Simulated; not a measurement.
# Nudged elastic band, with input and output: CuSi₁₆ (part 1 of 3)

CuSi₁₆ (defect cell, 17 atoms in the cell), computed with DFT LDA, scalar-relativistic, plane waves, PAW, PAW set soft_1, spin-polarised.

It belongs to a series of runs on one base structure; here: band between the two ends. Figures and captions count atoms from 1; the log counts them from 0 in places.

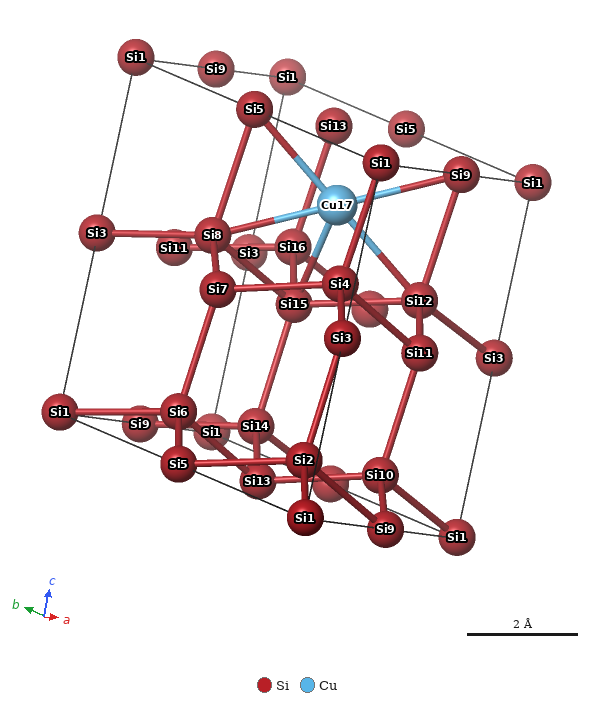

*The starting structure (ball-and-stick view of the cell of the calculation, seen at an oblique angle; atoms are numbered from 1 in the order of the input). An atom can appear more than once, as a periodic image.*

Near neighbours in the periodic cell (some may lie outside the picture): Si has 4 Si at 2.33 to 2.35 Å; Si has 1 Cu at 2.34 Å and 4 Si at 2.33 to 2.43 Å; Cu has 6 Si at 2.34 Å.

**Input**
```yaml
crystal:
  lattice:
    - [0.0, 5.43, 5.43]
    - [5.43, 0.0, 5.43]
    - [5.43, 5.43, 0.0]
  atoms:
    - { symbol: Si, position: [-0.00477529, -0.00427916, 0.00395654] }
    - { symbol: Si, position: [0.11500212, 0.11548327, 0.13661304] }
    - { symbol: Si, position: [0.00582033, 0.00626344, 0.50649728] }
    - { symbol: Si, position: [0.12971769, 0.13015671, 0.6303994] }
    - { symbol: Si, position: [-0.01844351, 0.50287967, 0.00310483] }
    - { symbol: Si, position: [0.1141486, 0.62265535, 0.12289208] }
    - { symbol: Si, position: [-0.00478829, 0.50370313, 0.49596232] }
    - { symbol: Si, position: [0.11498797, 0.63638032, 0.61570088] }
    - { symbol: Si, position: [0.5023635, -0.01792426, 0.0030227] }
    - { symbol: Si, position: [0.62216294, 0.11461873, 0.1228442] }
    - { symbol: Si, position: [0.5032472, -0.00433575, 0.49591563] }
    - { symbol: Si, position: [0.63593947, 0.11541962, 0.61565139] }
    - { symbol: Si, position: [0.48765125, 0.48812629, -0.01162847] }
    - { symbol: Si, position: [0.6115375, 0.61203392, 0.11227439] }
    - { symbol: Si, position: [0.50234003, 0.50277463, 0.48232455] }
    - { symbol: Si, position: [0.62214742, 0.6225951, 0.6148637] }
    - { symbol: Cu, position: [0.30847879, 0.3088504, 0.80905706] }
magnetization:
  spin_polarized: true
basis:
  ecutwfc: 420.0
kpoints:
  mp_grid: { grid: [2, 2, 2] }
hamiltonian:
  xc: lda
  pseudopotentials: { kind: paw, paw: { folder: soft_1 } }
scf:
  occupations: { method: fermi_dirac, width: 0.02 }
  lower_state_search: "off"
neb:
  images: 5
  f_tol: 0.05
  initial_path: idpp
  max_iterations: 48
  final_atoms:
    - { symbol: Si, position: [0.01244167, 0.0124302, 0.01311827] }
    - { symbol: Si, position: [0.13641041, 0.13640188, 0.13700936] }
    - { symbol: Si, position: [0.00230746, 0.00229701, 0.51056796] }
    - { symbol: Si, position: [0.12231555, 0.12230719, 0.64275983] }
    - { symbol: Si, position: [0.00232079, 0.50996187, 0.00287756] }
    - { symbol: Si, position: [0.12226848, 0.64210229, 0.12299217] }
    - { symbol: Si, position: [-0.01195351, 0.50932974, 0.5101341] }
    - { symbol: Si, position: [0.12072739, 0.62920233, 0.62978561] }
    - { symbol: Si, position: [0.50997084, 0.00231096, 0.00287832] }
    - { symbol: Si, position: [0.64211297, 0.12225946, 0.12299078] }
    - { symbol: Si, position: [0.50933823, -0.0119638, 0.51013638] }
    - { symbol: Si, position: [0.62921216, 0.12071894, 0.62978513] }
    - { symbol: Si, position: [0.50942552, 0.50941908, -0.0112674] }
    - { symbol: Si, position: [0.62922891, 0.62921856, 0.12132815] }
    - { symbol: Si, position: [0.49440505, 0.49439701, 0.49501233] }
    - { symbol: Si, position: [0.6183875, 0.61837599, 0.61910661] }
    - { symbol: Cu, position: [0.31843721, 0.31842667, 0.31870427] }
  order_check: true
```

Run as:
```bash
dft run input.yaml --threads 2 --pin off --max-ram 5120MiB --backend cpu --events-out ev --progress --plain --runs-dir out
```

**Output**
```
Warning: neb: disabling space-group detection — the band's intermediate images generally break the endpoint symmetry, so no spatial operation reduces the k-mesh or symmetrises the density, except that a semilocal band can use its path's symmetry ahead of convergence; time reversal is kept, so that k and −k are solved as one point where they differ and the mesh holds both, and exact exchange and, on two spinor components, a DFT+U term hold to it where the run has them: on two components no moment then forms, and a state that bears one, which a typed moment (crystal.atoms[].spin; refused beside efield: under a hybrid functional) reaches, can lie lower, under hf by electronvolts; crystal.symmetry.detect: false (a key that needs symmetry detection or time reversal refuses this as the deck is read) with time_reversal: false beside it drops time reversal too
Warning: [file] the record states the generating functional pbe (its physics header spells it `PBE`), which answers neither for hamiltonian.xc's functional nor for the lda family's — results may be inconsistent (PPs are generated against a specific XC)
Warning: [file] the record states the generating functional pbe (its physics header spells it `PBE`), which answers neither for hamiltonian.xc's functional nor for the lda family's — results may be inconsistent (PPs are generated against a specific XC)
Engine: dft, aarch64-unknown-linux-gnu
Pseudopotentials: kind: paw
Pseudopotential: Si, paw, valence charge 4, recommended cutoff 420 eV (normal), [file]
Pseudopotential: Cu, paw, valence charge 19, recommended cutoff 420 eV (normal), [file]
Functional definition: SPW92
  exchange = slater_x
  correlation = pw_c
parallel-image band execution: 2 concurrent image workers
NEB image 0
Crystal: 17 atoms, lattice volume = 320.206 Å³
Basis set: ecut = 420 eV, 6231 PW (Γ)
Bands: 59, of which v1, the nominal top of the filled ones, is band 42 counted from 1 (41 counted from 0)
Symmetry: 1 space group operations
k-points: 8
Non-local potential: Si, projectors of the file, l = 0: 2, l = 1: 2, l = 2: 1
Non-local potential: Cu, projectors of the file, l = 0: 3, l = 1: 2, l = 2: 3, l = 3: 1
PAW form: soft (Blöchl's): semilocal exchange-correlation on the pseudo side does not see the compensation charge
PAW frozen core: Si, regenerated for the run's functional, and the local potential with it (the file was generated under x = pbe(κ = 0.804, μ = 0.2195149727645171), c = pbe(β = 0.06672455060314922))
PAW frozen core: Cu, regenerated for the run's functional, and the local potential with it (the file was generated under x = pbe(κ = 0.804, μ = 0.2195149727645171), c = pbe(β = 0.06672455060314922))
PAW one-centre angular grid: Si, 110 points (default); XC on 64 Gauss nodes
PAW one-centre angular grid: Cu, 590 points (default); XC on 64 Gauss nodes
Initial density: superposition of atomic densities (chi_scale 0.1, normalization cell)
Initial wavefunctions: pseudopotential atomic-orbital guess
Functional: x = slater, c = lda
SCF iter   1: F=—  HF=-16296.150197 eV  |F-HF|=—  |Δ(HF+E_count)|=         —  Δρ=6.11e-2 (↑6.11e-2 ↓6.11e-2)  dr2=3.78e1  dr2_m=0.00e0  M=0.000 μB ∫|m|=0.000 μB  β_m=0.30  ethr=3.10e-3  ⟨swp⟩=9.9  Hψ=2731  notcnv=0  defer=9
preconditioner: auto → Resta (q_TF=auto, 2.179 Å⁻¹)  ε∞=6.4  [insulator: Δε(μ)=0.126 eV  Ē_g=7.716 eV  σ=0.020 eV  W_gap=0.92  n_scr=58 (ndim 8)  ℏωp=18.0 eV  f_vac=0.000  D(μ)=1.92/eV (n_scr^D=8)  ε∞_Penn≈6.4]
spin=Collinear: Resta preconditioning applied to the charge; magnetization (m = ρ↑ − ρ↓) channel mixes plain (no charge-response kernel on spin).
SCF iter   2: F=—  HF=-16294.601838 eV  |F-HF|=—  |Δ(HF+E_count)|=    1.55e0  Δρ=3.40e-2 (↑3.40e-2 ↓3.40e-2)  dr2=1.06e1  dr2_m=0.00e0  M=0.000 μB ∫|m|=0.000 μB  β_m=0.27  ethr=3.10e-3  ⟨swp⟩=4.0  Hψ=1451  notcnv=0  defer=75
SCF iter   3: F=—  HF=-16292.330192 eV  |F-HF|=—  |Δ(HF+E_count)|=    2.27e0  Δρ=1.54e-2 (↑1.54e-2 ↓1.54e-2)  dr2=2.97e0  dr2_m=0.00e0  M=0.000 μB ∫|m|=0.000 μB  β_m=0.49  ethr=3.10e-3  ⟨swp⟩=3.0  Hψ=969  notcnv=0  defer=78
SCF iter   4: F=—  HF=-16291.571950 eV  |F-HF|=—  |Δ(HF+E_count)|=   7.58e-1  Δρ=1.05e-2 (↑1.05e-2 ↓1.05e-2)  dr2=1.20e0  dr2_m=0.00e0  M=0.000 μB ∫|m|=0.000 μB  β_m=0.54  ethr=3.10e-3  ⟨swp⟩=3.2  Hψ=857  notcnv=0  defer=78
SCF iter   5: F=—  HF=-16291.355826 eV  |F-HF|=—  |Δ(HF+E_count)|=   2.16e-1  Δρ=1.56e-3 (↑1.56e-3 ↓1.56e-3)  dr2=3.39e-2  dr2_m=0.00e0  M=0.000 μB ∫|m|=0.000 μB  β_m=0.76  ethr=1.44e-3  ⟨swp⟩=2.4  Hψ=661  notcnv=0  defer=78
SCF iter   6: F=—  HF=-16291.355438 eV  |F-HF|=—  |Δ(HF+E_count)|=   3.88e-4  Δρ=2.92e-4 (↑2.92e-4 ↓2.92e-4)  dr2=1.21e-3  dr2_m=0.00e0  M=0.000 μB ∫|m|=0.000 μB  β_m=0.83  ethr=4.08e-5  ⟨swp⟩=2.9  Hψ=862  notcnv=0  defer=78
SCF iter   7: F=—  HF=-16291.355847 eV  |F-HF|=—  |Δ(HF+E_count)|=   4.09e-4  Δρ=2.71e-4 (↑2.71e-4 ↓2.71e-4)  dr2=7.90e-4  dr2_m=0.00e0  M=0.000 μB ∫|m|=0.000 μB  β_m=0.82  ethr=1.46e-6  ⟨swp⟩=2.0  Hψ=668  notcnv=0  defer=78
SCF iter   8: F=—  HF=-16291.355768 eV  |F-HF|=—  |Δ(HF+E_count)|=   7.90e-5  Δρ=1.16e-4 (↑1.16e-4 ↓1.16e-4)  dr2=1.59e-4  dr2_m=0.00e0  M=0.000 μB ∫|m|=0.000 μB  β_m=0.90  ethr=9.52e-7  ⟨swp⟩=2.0  Hψ=428  notcnv=0  defer=78
SCF iter   9: F=—  HF=-16291.355760 eV  |F-HF|=—  |Δ(HF+E_count)|=   8.49e-6  Δρ=3.87e-5 (↑3.87e-5 ↓3.87e-5)  dr2=1.72e-5  dr2_m=0.00e0  M=0.000 μB ∫|m|=0.000 μB  β_m=0.91  ethr=1.91e-7  ⟨swp⟩=2.0  Hψ=495  notcnv=0  defer=78
SCF iter  10: F=—  HF=-16291.355713 eV  |F-HF|=—  |Δ(HF+E_count)|=   4.66e-5  Δρ=7.15e-6 (↑7.15e-6 ↓7.15e-6)  dr2=5.35e-7  dr2_m=0.00e0  M=0.000 μB ∫|m|=0.000 μB  β_m=0.95  ethr=2.07e-8  ⟨swp⟩=2.0  Hψ=613  notcnv=0  defer=78
SCF iter  11: F=-16291.355713 eV  HF=-16291.355713 eV  |F-HF|=5.52e-8  |Δ(HF+E_count)|=   3.25e-8  Δρ=2.55e-6 (↑2.55e-6 ↓2.55e-6)  dr2=5.32e-8  dr2_m=0.00e0  M=0.000 μB ∫|m|=0.000 μB  ethr=1.20e-10  ⟨swp⟩=4.0  Hψ=1419  notcnv=0
SCF 1 converged in 11 iterations: F = -16291.355713 eV  dr2 = 5.32e-8
  greatest PAW one-centre occupation: 1.000 electrons in one spin orbital (limit 2), on the Cu atom at site 16 (counted from 0), in its partial waves of l = 0
NSCF: frozen V_eff on 8 k-points
NEB image 6
SCF iter   1: F=—  HF=-16296.152964 eV  |F-HF|=—  |Δ(HF+E_count)|=         —  Δρ=6.12e-2 (↑6.12e-2 ↓6.12e-2)  dr2=3.79e1  dr2_m=0.00e0  M=0.000 μB ∫|m|=0.000 μB  β_m=0.30  ethr=3.10e-3  ⟨swp⟩=9.6  Hψ=2696  notcnv=0  defer=19
preconditioner: auto → Resta (q_TF=auto, 2.179 Å⁻¹)  ε∞=6.4  [insulator: Δε(μ)=0.116 eV  Ē_g=7.718 eV  σ=0.020 eV  W_gap=0.90  n_scr=58 (ndim 8)  ℏωp=18.0 eV  f_vac=0.000  D(μ)=2.25/eV (n_scr^D=8)  ε∞_Penn≈6.4]
spin=Collinear: Resta preconditioning applied to the charge; magnetization (m = ρ↑ − ρ↓) channel mixes plain (no charge-response kernel on spin).
SCF iter   2: F=—  HF=-16294.609604 eV  |F-HF|=—  |Δ(HF+E_count)|=    1.54e0  Δρ=3.40e-2 (↑3.40e-2 ↓3.40e-2)  dr2=1.06e1  dr2_m=0.00e0  M=0.000 μB ∫|m|=0.000 μB  β_m=0.27  ethr=3.10e-3  ⟨swp⟩=4.0  Hψ=1448  notcnv=0  defer=76
SCF iter   3: F=—  HF=-16292.331282 eV  |F-HF|=—  |Δ(HF+E_count)|=    2.28e0  Δρ=1.55e-2 (↑1.55e-2 ↓1.55e-2)  dr2=2.98e0  dr2_m=0.00e0  M=0.000 μB ∫|m|=0.000 μB  β_m=0.49  ethr=3.10e-3  ⟨swp⟩=3.0  Hψ=969  notcnv=0  defer=78
SCF iter   4: F=—  HF=-16291.572331 eV  |F-HF|=—  |Δ(HF+E_count)|=   7.59e-1  Δρ=1.05e-2 (↑1.05e-2 ↓1.05e-2)  dr2=1.20e0  dr2_m=0.00e0  M=0.000 μB ∫|m|=0.000 μB  β_m=0.54  ethr=3.10e-3  ⟨swp⟩=3.2  Hψ=857  notcnv=0  defer=78
SCF iter   5: F=—  HF=-16291.355369 eV  |F-HF|=—  |Δ(HF+E_count)|=   2.17e-1  Δρ=1.52e-3 (↑1.52e-3 ↓1.52e-3)  dr2=3.22e-2  dr2_m=0.00e0  M=0.000 μB ∫|m|=0.000 μB  β_m=0.77  ethr=1.44e-3  ⟨swp⟩=2.4  Hψ=661  notcnv=0  defer=78
SCF iter   6: F=—  HF=-16291.355280 eV  |F-HF|=—  |Δ(HF+E_count)|=   8.95e-5  Δρ=2.81e-4 (↑2.81e-4 ↓2.81e-4)  dr2=1.17e-3  dr2_m=0.00e0  M=0.000 μB ∫|m|=0.000 μB  β_m=0.83  ethr=3.88e-5  ⟨swp⟩=2.9  Hψ=837  notcnv=0  defer=78
SCF iter   7: F=—  HF=-16291.355634 eV  |F-HF|=—  |Δ(HF+E_count)|=   3.54e-4  Δρ=2.60e-4 (↑2.60e-4 ↓2.60e-4)  dr2=7.55e-4  dr2_m=0.00e0  M=0.000 μB ∫|m|=0.000 μB  β_m=0.82  ethr=1.41e-6  ⟨swp⟩=2.0  Hψ=668  notcnv=0  defer=78
SCF iter   8: F=—  HF=-16291.355568 eV  |F-HF|=—  |Δ(HF+E_count)|=   6.60e-5  Δρ=1.16e-4 (↑1.16e-4 ↓1.16e-4)  dr2=1.60e-4  dr2_m=0.00e0  M=0.000 μB ∫|m|=0.000 μB  β_m=0.90  ethr=9.09e-7  ⟨swp⟩=2.0  Hψ=410  notcnv=0  defer=78
SCF iter   9: F=—  HF=-16291.355546 eV  |F-HF|=—  |Δ(HF+E_count)|=   2.19e-5  Δρ=3.83e-5 (↑3.83e-5 ↓3.83e-5)  dr2=1.67e-5  dr2_m=0.00e0  M=0.000 μB ∫|m|=0.000 μB  β_m=0.90  ethr=1.92e-7  ⟨swp⟩=2.0  Hψ=505  notcnv=0  defer=78
SCF iter  10: F=—  HF=-16291.355503 eV  |F-HF|=—  |Δ(HF+E_count)|=   4.32e-5  Δρ=7.55e-6 (↑7.55e-6 ↓7.55e-6)  dr2=5.83e-7  dr2_m=0.00e0  M=0.000 μB ∫|m|=0.000 μB  β_m=0.95  ethr=2.01e-8  ⟨swp⟩=2.0  Hψ=607  notcnv=0  defer=78
SCF iter  11: F=-16291.355503 eV  HF=-16291.355503 eV  |F-HF|=5.04e-8  |Δ(HF+E_count)|=   3.43e-8  Δρ=2.45e-6 (↑2.45e-6 ↓2.45e-6)  dr2=5.15e-8  dr2_m=0.00e0  M=0.000 μB ∫|m|=0.000 μB  ethr=1.20e-10  ⟨swp⟩=4.0  Hψ=1429  notcnv=0
SCF 2 converged in 11 iterations: F = -16291.355503 eV  dr2 = 5.15e-8
NSCF: frozen V_eff on 8 k-points
[...]
NEB end point (image 0): max|allowed force component| = 1.482e-2 eV/Å (the criterion of neb.relax_end_points is 1.000e-2)
NEB end point (image 6): max|allowed force component| = 1.697e-2 eV/Å (the criterion of neb.relax_end_points is 1.000e-2)
NEB image 1
preconditioner: auto → Resta (q_TF=auto, 2.179 Å⁻¹)  ε∞=6.5  [insulator: Δε(μ)=0.081 eV  Ē_g=7.645 eV  σ=0.020 eV  W_gap=0.74  n_scr=58 (ndim 8)  ℏωp=18.0 eV  f_vac=0.000  D(μ)=4.50/eV (n_scr^D=14)  ε∞_Penn≈6.5]
spin=Collinear: Resta preconditioning applied to the charge; magnetization (m = ρ↑ − ρ↓) channel mixes plain (no charge-response kernel on spin).
preconditioner: auto → Kerker (q_TF=auto, 2.179 Å⁻¹)  [metal: Δε(μ)=0.043 eV  Ē_g=8.352 eV  σ=0.020 eV  W_gap=0.47  n_scr=58 (ndim 8)  ℏωp=18.0 eV  f_vac=0.000  D(μ)=7.10/eV (n_scr^D=50)]
spin=Collinear: Kerker preconditioning applied to the charge; magnetization (m = ρ↑ − ρ↓) channel mixes plain (no charge-response kernel on spin).
NEB image 2
preconditioner: auto → Kerker (q_TF=auto, 2.179 Å⁻¹)  [metal: Δε(μ)=0.022 eV  Ē_g=7.619 eV  σ=0.020 eV  W_gap=0.27  n_scr=58 (ndim 8)  ℏωp=18.0 eV  f_vac=0.000  D(μ)=7.18/eV (n_scr^D=58)]
spin=Collinear: Kerker preconditioning applied to the charge; magnetization (m = ρ↑ − ρ↓) channel mixes plain (no charge-response kernel on spin).
NEB image 3
preconditioner: auto → Resta (q_TF=auto, 2.179 Å⁻¹)  ε∞=6.5  [insulator: Δε(μ)=0.211 eV  Ē_g=7.640 eV  σ=0.020 eV  W_gap=0.99  n_scr=58 (ndim 8)  ℏωp=18.0 eV  f_vac=0.000  D(μ)=0.16/eV (n_scr^D=0)  ε∞_Penn≈6.5]
spin=Collinear: Resta preconditioning applied to the charge; magnetization (m = ρ↑ − ρ↓) channel mixes plain (no charge-response kernel on spin).
preconditioner: auto → Kerker (q_TF=auto, 2.179 Å⁻¹)  [metal: Δε(μ)=0.035 eV  Ē_g=8.286 eV  σ=0.020 eV  W_gap=0.39  n_scr=58 (ndim 8)  ℏωp=18.0 eV  f_vac=0.000  D(μ)=7.11/eV (n_scr^D=50)]
spin=Collinear: Kerker preconditioning applied to the charge; magnetization (m = ρ↑ − ρ↓) channel mixes plain (no charge-response kernel on spin).
NEB image 4
preconditioner: auto → Resta (q_TF=auto, 2.179 Å⁻¹)  ε∞=6.5  [insulator: Δε(μ)=0.073 eV  Ē_g=7.668 eV  σ=0.020 eV  W_gap=0.72  n_scr=58 (ndim 8)  ℏωp=18.0 eV  f_vac=0.000  D(μ)=3.64/eV (n_scr^D=14)  ε∞_Penn≈6.5]
spin=Collinear: Resta preconditioning applied to the charge; magnetization (m = ρ↑ − ρ↓) channel mixes plain (no charge-response kernel on spin).
preconditioner: auto → Kerker (q_TF=auto, 2.179 Å⁻¹)  [metal: Δε(μ)=0.034 eV  Ē_g=8.321 eV  σ=0.020 eV  W_gap=0.41  n_scr=58 (ndim 8)  ℏωp=18.0 eV  f_vac=0.000  D(μ)=5.67/eV (n_scr^D=26)]
spin=Collinear: Kerker preconditioning applied to the charge; magnetization (m = ρ↑ − ρ↓) channel mixes plain (no charge-response kernel on spin).
NEB image 5
preconditioner: auto → Resta (q_TF=auto, 2.179 Å⁻¹)  ε∞=6.5  [insulator: Δε(μ)=0.093 eV  Ē_g=7.679 eV  σ=0.020 eV  W_gap=0.80  n_scr=58 (ndim 8)  ℏωp=18.0 eV  f_vac=0.000  D(μ)=3.26/eV (n_scr^D=14)  ε∞_Penn≈6.5]
spin=Collinear: Resta preconditioning applied to the charge; magnetization (m = ρ↑ − ρ↓) channel mixes plain (no charge-response kernel on spin).
preconditioner: auto → Kerker (q_TF=auto, 2.179 Å⁻¹)  [metal: Δε(μ)=0.016 eV  Ē_g=8.336 eV  σ=0.020 eV  W_gap=0.19  n_scr=58 (ndim 8)  ℏωp=18.0 eV  f_vac=0.000  D(μ)=7.75/eV (n_scr^D=58)]
spin=Collinear: Kerker preconditioning applied to the charge; magnetization (m = ρ↑ − ρ↓) channel mixes plain (no charge-response kernel on spin).
NEB iter   1: max|band force component| = 2.111e0 eV/Å  barrier→ = 1.0893 eV  barrier← = 1.0891 eV  Δτ_max = 0.1345 Å  (81 SCF iters)
  M     (μB):  +0.0000  +0.0000  +0.0000  +0.0000  +0.0000  +0.0000  +0.0000
  M_abs (μB):   0.0000   0.0000   0.0000   0.0000   0.0000   0.0000   0.0000
NEB image 1
Initial density: handed on by an earlier stage of this run
Initial wavefunctions: those handed on with the density
preconditioner: auto → Kerker (q_TF=auto, 2.179 Å⁻¹)  [metal: Δε(μ)=0.039 eV  Ē_g=7.829 eV  σ=0.020 eV  W_gap=0.44  n_scr=58 (ndim 8)  ℏωp=18.0 eV  f_vac=0.000  D(μ)=13.11/eV (n_scr^D=112)]
spin=Collinear: Kerker preconditioning applied to the charge; magnetization (m = ρ↑ − ρ↓) channel mixes plain (no charge-response kernel on spin).
NEB image 2
preconditioner: auto → Resta (q_TF=auto, 2.179 Å⁻¹)  ε∞=6.3  [insulator: Δε(μ)=0.079 eV  Ē_g=7.826 eV  σ=0.020 eV  W_gap=0.58  n_scr=58 (ndim 8)  ℏωp=18.0 eV  f_vac=0.000  D(μ)=9.41/eV (n_scr^D=58)  ε∞_Penn≈6.3]
spin=Collinear: Resta preconditioning applied to the charge; magnetization (m = ρ↑ − ρ↓) channel mixes plain (no charge-response kernel on spin).
NEB image 3
preconditioner: auto → Kerker (q_TF=auto, 2.179 Å⁻¹)  [metal: Δε(μ)=0.013 eV  Ē_g=7.859 eV  σ=0.020 eV  W_gap=0.16  n_scr=58 (ndim 8)  ℏωp=18.0 eV  f_vac=0.000  D(μ)=7.55/eV (n_scr^D=58)]
spin=Collinear: Kerker preconditioning applied to the charge; magnetization (m = ρ↑ − ρ↓) channel mixes plain (no charge-response kernel on spin).
```

Timing: the LDA path search behind this (17 atoms in its input) took 6 min of wall time on 2 threads of Arm Neoverse V1, with a peak memory of 1.6 GiB. The host was shared, and the program was a development build.
